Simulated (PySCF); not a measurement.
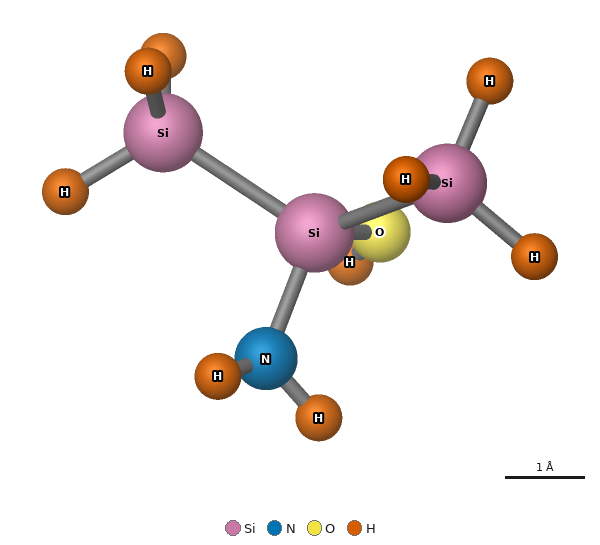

Fig. 1: The input geometry (ball-and-stick view, seen at a tilt). Bond lengths as drawn: H–N 0.99 to 1.03 Å, H–O 0.98 Å, H–Si 1.44 to 1.48 Å, N–Si 1.73 Å, O–Si 1.67 Å and Si–Si 2.30 to 2.33 Å.

Run report: Si3NH9O, geometry relaxation

System: Si3NH9O, SMILES N[Si](O)([SiH3])[SiH3].
Method: PBE0-D3(BJ)/def2-SVP geometry optimisation, gas phase (PySCF 2.14.0).

Log
```
step   0  E = -1003.03107608  max force = 0.028574
step   1  E = -1003.04023073  max force = 0.004116
step   2  E = -1003.04072016  max force = 0.001625
step   3  E = -1003.04149626  max force = 0.003938
step   4  E = -1003.04188893  max force = 0.003744
step   5  E = -1003.04232489  max force = 0.002062
step   6  E = -1003.04257121  max force = 0.002305
step   7  E = -1003.04278495  max force = 0.002345
step   8  E = -1003.04300974  max force = 0.002283
step   9  E = -1003.04325474  max force = 0.002240
step  10  E = -1003.04347643  max force = 0.001946
step  11  E = -1003.04366342  max force = 0.002010
step  12  E = -1003.04384238  max force = 0.002014
step  13  E = -1003.04398707  max force = 0.002363
step  14  E = -1003.04406814  max force = 0.002391
step  15  E = -1003.04416418  max force = 0.001205
step  16  E = -1003.04420122  max force = 0.000462
step  17  E = -1003.04422815  max force = 0.000606
step  18  E = -1003.04424977  max force = 0.000783
step  19  E = -1003.04426388  max force = 0.000697
step  20  E = -1003.04427282  max force = 0.000314
optimisation converged
```

Trajectory as extended XYZ (Å, eV, eV/Å), 8 of the 21 frames kept, from step=0 to step=20
```
14
Properties=species:S:1:pos:R:3:forces:R:3 step=0 energy=-27293.86580
Si   -0.3044   -0.1023    0.1426   -0.8174   0.2689   0.6237
Si    0.4643    2.0951    0.0429    0.6309   0.0159  -0.2843
Si    0.3911   -1.6510   -1.4107    0.8557  -0.0133   0.2602
N    -0.1074   -0.5017    1.8168   -1.4693  -0.7658  -0.3442
O    -1.9446   -0.1679   -0.1435   -1.0003   0.1886   0.2429
H     0.7033    2.7447    1.3427    0.0033  -0.0291   0.5746
H     1.7650    2.1446   -0.6629    0.3648   0.0142  -0.2045
H    -0.4086    3.0220   -0.6787   -0.5512   0.2211  -0.4035
H    -0.0958   -3.0087   -1.1800   -0.4422  -0.5573   0.2814
H     0.0853   -1.3006   -2.7780   -0.3043   0.3507  -0.9513
H     1.8677   -1.7748   -1.3312    0.3584   0.0364   0.0209
H     0.7776   -0.4360    2.2468    1.2454   0.1291   0.7469
H    -0.6196   -1.3339    2.1412    0.4318   0.3746  -0.1327
H    -2.5803    0.2560    0.4663    0.6945  -0.2340  -0.4300
14
Properties=species:S:1:pos:R:3:forces:R:3 step=3 energy=-27294.14935
Si   -0.4335   -0.1130    0.2008    0.1556  -0.0133  -0.0123
Si    0.5050    2.0503   -0.0120   -0.0492  -0.0343  -0.0346
Si    0.4421   -1.5906   -1.4136   -0.1077   0.0454  -0.0513
N    -0.1626   -0.5793    1.8520   -0.0448  -0.2025  -0.0029
O    -2.0774   -0.1481   -0.0984   -0.1943   0.1531   0.1484
H     0.7149    2.7014    1.3227    0.0058  -0.0247  -0.0091
H     1.8216    1.9926   -0.7232    0.0093   0.0220   0.0060
H    -0.4249    2.9147   -0.8077    0.0380  -0.0048  -0.0069
H    -0.0901   -2.9809   -1.2196    0.0276   0.0529   0.0134
H     0.1203   -1.1573   -2.8166    0.0489  -0.0208   0.1068
H     1.9326   -1.6375   -1.2614   -0.0048  -0.0080  -0.0145
H     0.6967   -0.3201    2.3244   -0.0290   0.0768   0.0146
H    -0.4511   -1.5143    2.1351    0.0672   0.0785  -0.0117
H    -2.6001    0.3676    0.5321    0.0773  -0.1204  -0.1461
14
Properties=species:S:1:pos:R:3:forces:R:3 step=6 energy=-27294.17860
Si   -0.4847   -0.1387    0.2155   -0.0369   0.0112   0.0448
Si    0.5046    1.9916   -0.0249   -0.0334   0.0058  -0.0120
Si    0.4090   -1.5672   -1.4107    0.0097  -0.0308   0.0194
N    -0.1381   -0.6257    1.8423    0.1185   0.0086  -0.0750
O    -2.1325   -0.1455   -0.0930    0.0597   0.0219  -0.0299
H     0.6976    2.6728    1.2975   -0.0071  -0.0049   0.0119
H     1.8487    1.8525   -0.6710    0.0073   0.0067   0.0116
H    -0.3379    2.8781   -0.8869    0.0078   0.0031  -0.0075
H    -0.0983   -2.9698   -1.2833   -0.0088  -0.0090   0.0168
H     0.1200   -1.0809   -2.7943   -0.0075   0.0125  -0.0188
H     1.8959   -1.5921   -1.2257    0.0013  -0.0123  -0.0136
H     0.4859   -0.0736    2.4190   -0.0382   0.0045   0.0260
H    -0.1210   -1.6024    2.1145   -0.0398  -0.0111   0.0045
H    -2.6557    0.3865    0.5156   -0.0325  -0.0063   0.0219
14
Properties=species:S:1:pos:R:3:forces:R:3 step=9 energy=-27294.19720
Si   -0.4336   -0.1200    0.1920   -0.0622   0.0379  -0.0808
Si    0.4948    2.0314   -0.0232    0.0719   0.0135   0.0724
Si    0.3847   -1.6138   -1.4107    0.0423  -0.0041   0.0089
N     0.0009   -0.6392    1.7757    0.1152   0.0146   0.0195
O    -2.0814   -0.1141   -0.1261   -0.0050  -0.0788  -0.0486
H     0.5260    2.7037    1.3199   -0.0264   0.0273  -0.0180
H     1.9108    1.9447   -0.5050   -0.0067  -0.0178   0.0043
H    -0.2630    2.9067   -0.9693   -0.0258  -0.0119  -0.0053
H    -0.1863   -2.9799   -1.1883   -0.0106  -0.0106  -0.0158
H     0.0375   -1.1543   -2.7894   -0.0265  -0.0197  -0.0249
H     1.8757   -1.7177   -1.3188   -0.0009   0.0163   0.0174
H     0.2635   -0.0036    2.5180   -0.0120   0.0177   0.0085
H     0.1104   -1.6090    2.0428   -0.0555  -0.0444   0.0106
H    -2.6465    0.3509    0.4971    0.0021   0.0598   0.0517
14
Properties=species:S:1:pos:R:3:forces:R:3 step=11 energy=-27294.20832
Si   -0.3886   -0.1007    0.1613    0.0076   0.0070  -0.0353
Si    0.4990    2.0709   -0.0038    0.0021  -0.0031  -0.0020
Si    0.3797   -1.6514   -1.4176   -0.0335   0.0422  -0.0310
N     0.0974   -0.6362    1.7263    0.0586  -0.1034   0.0421
O    -2.0421   -0.0921   -0.1355   -0.0848  -0.0165   0.0639
H     0.3792    2.7616    1.3245   -0.0019  -0.0016  -0.0065
H     1.9496    2.0362   -0.3716    0.0012   0.0019   0.0057
H    -0.2308    2.8985   -1.0141    0.0136  -0.0078  -0.0115
H    -0.2062   -2.9946   -1.1012    0.0208   0.0070   0.0009
H    -0.0382   -1.2679   -2.8029    0.0156  -0.0129   0.0271
H     1.8707   -1.7714   -1.3830    0.0033   0.0159   0.0060
H     0.2243   -0.0218    2.5207   -0.0105   0.0463  -0.0111
H     0.0899   -1.6121    2.0008   -0.0298   0.0109  -0.0028
H    -2.5902    0.3666    0.5107    0.0377   0.0141  -0.0455
14
Properties=species:S:1:pos:R:3:forces:R:3 step=14 energy=-27294.21933
Si   -0.4261   -0.1258    0.1794   -0.0109  -0.0456   0.1209
Si    0.5048    2.0258   -0.0183   -0.0365  -0.0135  -0.0418
Si    0.3783   -1.6176   -1.4289    0.0082  -0.0278   0.0167
N     0.1227   -0.6769    1.7286   -0.0342   0.0810  -0.1230
O    -2.0945   -0.1012   -0.0475    0.0879   0.0353   0.0406
H     0.3225    2.7959    1.2568   -0.0009  -0.0039   0.0100
H     1.9706    1.9423   -0.3061    0.0065   0.0060   0.0107
H    -0.1535    2.7989   -1.1175    0.0142   0.0074   0.0002
H    -0.0619   -3.0140   -1.1122    0.0057  -0.0040   0.0087
H    -0.0868   -1.2782   -2.8075   -0.0063   0.0217  -0.0096
H     1.8742   -1.5805   -1.4028    0.0004  -0.0093  -0.0221
H     0.2142   -0.0344    2.5083   -0.0055  -0.0838   0.0080
H    -0.0001   -1.6365    2.0349    0.0084   0.0465   0.0112
H    -2.5710    0.4876    0.5475   -0.0370  -0.0101  -0.0305
14
Properties=species:S:1:pos:R:3:forces:R:3 step=17 energy=-27294.22369
Si   -0.4110   -0.1241    0.1918    0.0171   0.0099  -0.0245
Si    0.5016    2.0313   -0.0241    0.0165   0.0045   0.0206
Si    0.3737   -1.6249   -1.4208   -0.0023   0.0049  -0.0028
N     0.1508   -0.6790    1.7295   -0.0152  -0.0073   0.0312
O    -2.0756   -0.0957   -0.0367   -0.0169  -0.0214  -0.0089
H     0.2618    2.8146    1.2344   -0.0063   0.0046  -0.0063
H     1.9799    1.9649   -0.2465   -0.0019  -0.0012   0.0025
H    -0.1157    2.7865   -1.1583   -0.0051  -0.0042  -0.0036
H    -0.0490   -3.0220   -1.0829   -0.0019  -0.0006  -0.0023
H    -0.1382   -1.2836   -2.7834   -0.0064  -0.0064   0.0016
H     1.8694   -1.5861   -1.4536    0.0003   0.0017   0.0015
H     0.1879   -0.0648    2.5354    0.0082   0.0117  -0.0036
H     0.0321   -1.6456    2.0138    0.0083  -0.0108  -0.0087
H    -2.5743    0.5142    0.5160    0.0056   0.0146   0.0033
14
Properties=species:S:1:pos:R:3:forces:R:3 step=20 energy=-27294.22490
Si   -0.4028   -0.1273    0.1990    0.0162  -0.0008   0.0053
Si    0.5035    2.0311   -0.0158   -0.0095  -0.0007  -0.0046
Si    0.3648   -1.6284   -1.4214   -0.0044   0.0022  -0.0044
N     0.1598   -0.6878    1.7349   -0.0113  -0.0113  -0.0077
O    -2.0680   -0.0934   -0.0292   -0.0138   0.0107  -0.0006
H     0.1930    2.8426    1.2086   -0.0004  -0.0019   0.0011
H     1.9907    1.9779   -0.1689    0.0013   0.0011   0.0020
H    -0.0736    2.7493   -1.1948    0.0055  -0.0001  -0.0008
H    -0.0290   -3.0295   -1.0651    0.0014   0.0017   0.0046
H    -0.1948   -1.3043   -2.7695    0.0039  -0.0013   0.0014
H     1.8582   -1.5690   -1.4981   -0.0002  -0.0006  -0.0003
H     0.1991   -0.0785    2.5443    0.0006   0.0001  -0.0028
H     0.0486   -1.6581    2.0102    0.0058   0.0073   0.0032
H    -2.5562    0.5611    0.4805    0.0050  -0.0062   0.0036
```

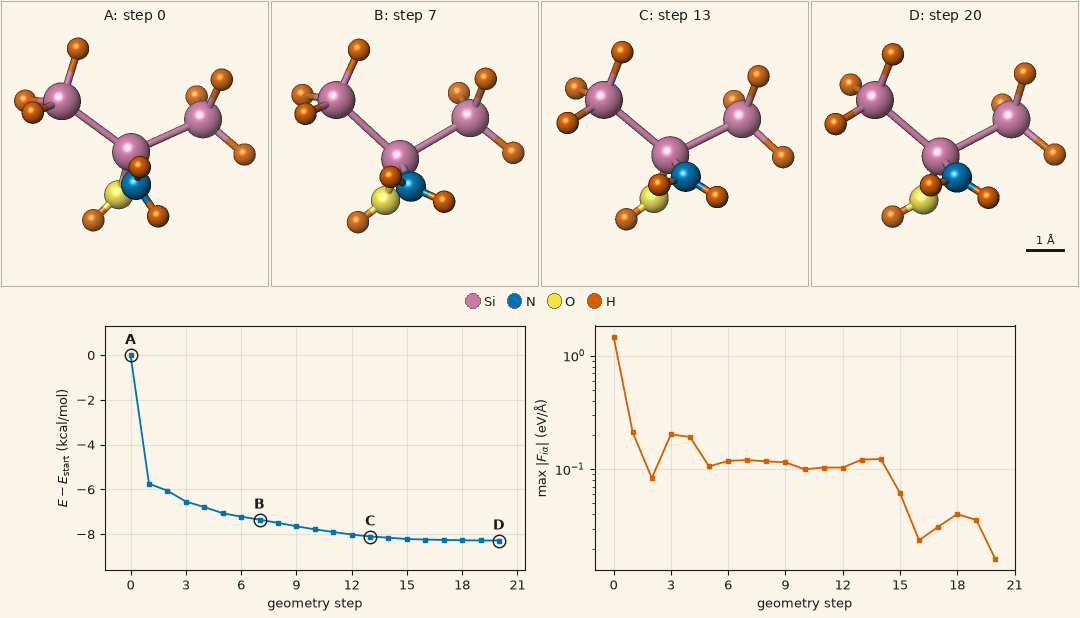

Fig. 2: Frames of the relaxation (ball-and-stick view, seen at a tilt) above the curves, on which the letters mark them (steps are counted from 0).

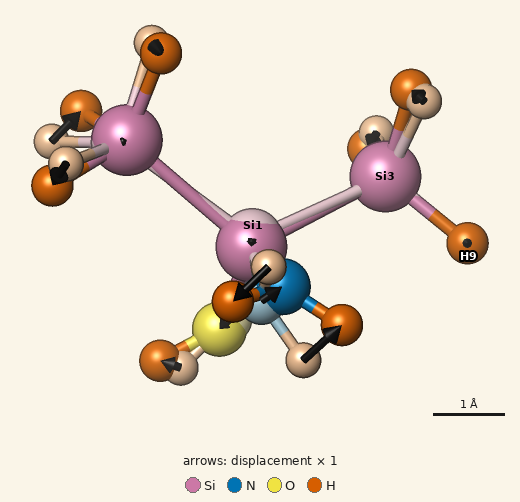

Fig. 3: Start (faint) and end (solid) with the displacements as black arrows, at true length (ball-and-stick view, seen at a tilt). The two geometries are laid on each other by the best rigid fit. The energy falls by 8.28 kcal/mol in 20 geometry steps. The largest force component goes from 1.5 to 0.016 eV/Å. The atom that moves furthest after the best rigid fit is H13 (0.78 Å). By element the largest moves are H 0.78 Å, N 0.36 Å, O 0.20 Å, Si 0.12 Å. Among the contacts that change: Si3–H10 1.444 → 1.495 Å, Si1–Si3 2.301 → 2.339 Å, Si2–H8 1.463 → 1.496 Å, Si2–H6 1.473 → 1.501 Å. Among the angles that change: N4–Si1–O5 105.6° → 116.7°, Si3–Si1–N4 117.6° → 107.5°, Si2–Si1–Si3 120.4° → 113.5°. (Atoms are counted from 1 in the order of the input.)

This output came from the following input.

Input
```
{"job": {"xc": "PBE0", "basis": "def2-SVP", "d3": "d3bj", "grid": 2, "kind": "geom", "shake": 0.01}, "charge": 0, "multiplicity": 1}
Si    -0.304398    -0.102318     0.142628
Si     0.464263     2.095090     0.042935
Si     0.391063    -1.650971    -1.410720
N     -0.107436    -0.501650     1.816752
O     -1.944615    -0.167875    -0.143479
H      0.703316     2.744647     1.342655
H      1.765003     2.144570    -0.662846
H     -0.408588     3.021970    -0.678711
H     -0.095806    -3.008708    -1.179967
H      0.085283    -1.300586    -2.777951
H      1.867739    -1.774824    -1.331172
H      0.777577    -0.436021     2.246772
H     -0.619595    -1.333940     2.141176
H     -2.580283     0.256009     0.466336
```

The first line tells a small driver script what to run in PySCF; the rest is the geometry in Å.

Command:
```bash
OMP_NUM_THREADS=1 python <driver script> task.json out
```

Key numbers

- outcome: converged
- total energy: −1003.044273 hartree
- dipole moment: 2.49 D
- point group: C1
- hardware: 1 CPU thread, shared host
- wall time: 3.5 min
- peak memory: 0.7 GiB

Hardware: one thread of Arm Neoverse V1. The machine was shared with other jobs.
